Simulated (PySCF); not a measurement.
# [BF2]+ (SMILES F[B+]F): levels of theory compared

Wanted: a comparison of 6 runs (B2PLYP/STO-3G, B3LYP/STO-3G, PBE/STO-3G, UMP2/STO-3G, CCSDTQ/STO-3G, NEVPT2(2,2)/STO-3G) of [BF2]+. Input form: a Python script.

The calculation is run with PySCF 2.14.0.

14 further runs of the same task are left out: 6 that didn't finish, 8 set aside as unsound or not needed.

**1. The molecule**

[BF2]+ has 3 atoms, charge +1, and is taken as a singlet. SMILES: `F[B+]F`. One bond was lengthened or shortened from a relaxed shape.

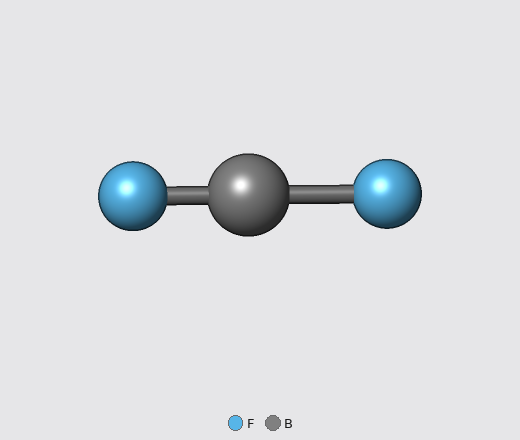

The structure, seen from a chosen angle (fluorine blue, boron grey).

**2. The energy at B2PLYP/STO-3G (run 1)**

Input file input.py:

```python
from pyscf import gto, dft, mp

mol = gto.Mole()
mol.atom = [
    ('F', (0.393130, 1.360476, 0.366953)),
    ('B', (0.066500, 0.226286, 0.061643)),
    ('F', (-0.328120, -1.133550, -0.306050)),
]
mol.max_memory = 1860
mol.verbose = 3
mol.basis = 'sto-3g'
mol.charge = 1
mol.build()

calc0 = dft.RKS(mol)
calc0.xc = '0.53*HF + 0.47*B88, 0.73*LYP'
calc0.grids.level = 5
calc0.conv_tol = 1e-10
calc0.kernel()
if not calc0.converged:
    calc0 = calc0.newton().run(calc0.mo_coeff, calc0.mo_occ)

pt = mp.MP2(calc0, frozen=3).run()
energy = calc0.e_tot + 0.27 * pt.e_corr
print('PT2 part  %.8f' % (0.27 * pt.e_corr))
print(f'total energy: {energy:.8f} hartree')
```

Launch:

```console
$ OMP_NUM_THREADS=1 python input.py
```

Log:

```text
converged SCF energy = -220.816941393832
E(RMP2) = -220.99489406737  E_corr = -0.177952673537366
E(SCS-RMP2) = -220.989526275887  E_corr = -0.172584882054802
PT2 part  -0.04804722
total energy: -220.86498862 hartree
```

Run time: 1.8 s. Hardware: 1 thread of AMD EPYC 7R43 (Zen 3), shared host; peak memory 0.18 GiB.

**3. A single-point energy at B3LYP/STO-3G (run 2)**

Input file calc.py:

```python
from pyscf import gto, dft

mol = gto.M(
    atom='''
F      0.742908     2.570927     0.693441
B      0.125667     0.427619     0.116488
F     -0.620057    -2.142099    -0.578351
''',
    unit='bohr',
    max_memory=1860,
    charge=1,
    verbose=3,
    basis='sto-3g',
)

mf = dft.RKS(mol, xc='b3lyp')
mf.grids.level = 5
mf.conv_tol = 1e-10
mf.kernel()
if not mf.converged:
    mf = mf.newton().run(mf.mo_coeff, mf.mo_occ)

etot = mf.e_tot
print('E(%s) = %.9f' % ('B3LYP', etot))
```

Launch:

```console
$ OMP_NUM_THREADS=1 python calc.py
```

Log:

```text
converged SCF energy = -221.092612720375
E(B3LYP) = -221.092612720
```

Run time: 2.1 s. Hardware: 1 thread of AMD EPYC 7R43 (Zen 3), shared host; peak memory 0.18 GiB.

Runs 3 to 5 aren't shown in full; the table further down has their settings and results.

**4. A single-point energy at NEVPT2(2,2)/STO-3G (run 6)**

Input file input.py:

```python
import numpy
from pyscf import gto, scf, mp, mcscf, mrpt

mol = gto.M(
    atom='''
F      0.742908     2.570927     0.693441
B      0.125667     0.427619     0.116488
F     -0.620057    -2.142099    -0.578351
''',
    verbose=3,
    max_memory=1860,
    basis='sto-3g',
    charge=1,
    unit='bohr',
)

mf = scf.RHF(mol)
mf.conv_tol = 1e-10
mf.kernel()
if not mf.converged:
    mf = mf.newton().run(mf.mo_coeff, mf.mo_occ)

pt = mp.MP2(scf.addons.convert_to_uhf(mf)).run()
noons, natorbs = mcscf.addons.make_natural_orbitals(pt)
print('natural occupations', numpy.round(noons[:40], 4))
cas = mcscf.CASSCF(mf, 2, 2)
cas.fix_spin_(ss=0.0)
cas.natorb = True
cas.kernel(natorbs)
e_pt2 = mrpt.NEVPT(cas).kernel()
e_tot = cas.e_tot + e_pt2
print(f'total energy: {e_tot:.8f} hartree')
```

Launch:

```console
$ OMP_NUM_THREADS=1 python input.py
```

Log:

```text
converged SCF energy = -220.230639093382
E(UMP2) = -220.343042624531  E_corr = -0.11240353114954
E(SCS-UMP2) = -220.341018931631  E_corr = -0.110379838248738
natural occupations [2.     2.     2.     1.9992 1.9988 1.9875 1.9875 1.9845 1.9814 1.9814
 1.9689 0.0355 0.0315 0.0315 0.0124]
CASSCF energy = -220.257434576376
CASCI E = -220.257434576376  E(CI) = -2.69566519648436  S^2 = 0.0000000
Sr    (-1)',   E = -0.00000000000306
Si    (+1)',   E = -0.00000000046189
Sijrs (0)  ,   E = -0.05882436589856
Sijr  (+1) ,   E = -0.00388883092143
Srsi  (-1) ,   E = -0.00170365001895
Srs   (-2) ,   E = -0.00041482691094
Sij   (+2) ,   E = -0.00139956582691
Sir   (0)' ,   E = -0.02214767668227
Nevpt2 Energy = -0.088378916724007
total energy: -220.34581349 hartree
```

Run time: 0.89 s. Hardware: 1 thread of AMD EPYC 7R43 (Zen 3), shared host; peak memory 0.11 GiB.

**5. Overview of the runs**

```tsv
run	level	frozen core orbitals	integration grid	energy (Eh)	HOMO energy (eV)	LUMO energy (eV)	HOMO–LUMO gap (eV)	wall time
1	B2PLYP/STO-3G	3	5	-220.864989	-19.85	-5.65	14.20	1.8 s
2	B3LYP/STO-3G	–	5	-221.092613	-17.56	-7.61	9.95	2.1 s
3	PBE/STO-3G	–	5	-220.889859	-15.95	-8.41	7.54	2 s
4	UMP2/STO-3G	3	–	-220.342539	-23.42	-2.66	20.76	0.72 s
5	CCSDTQ/STO-3G	3	–	-220.371045	-23.42	-2.66	20.76	14 s
6	NEVPT2(2,2)/STO-3G	–	–	-220.345813	-23.42	-2.66	20.76	0.89 s
```

**6. Outcome**

| quantity | value |
| --- | --- |
| run 6: total energy | -220.34581 Eh |
| run 6: HOMO energy (Hartree–Fock orbitals) | -23.42 eV |
| run 6: LUMO energy (Hartree–Fock orbitals) | -2.66 eV |
| run 6: HOMO–LUMO gap (Hartree–Fock orbitals) | 20.76 eV |

Over runs 1, 2, 3 the HOMO–LUMO gap runs from 7.54 eV (PBE/STO-3G) to 14.20 eV (B2PLYP/STO-3G). A double hybrid's value is that of its SCF part. Totals of different functionals can't be ranked against each other. In runs 1, 2, 3, 4, 5, 6 the basis is minimal, so the values are rough. All runs together took 22 s, the longest 14 s.
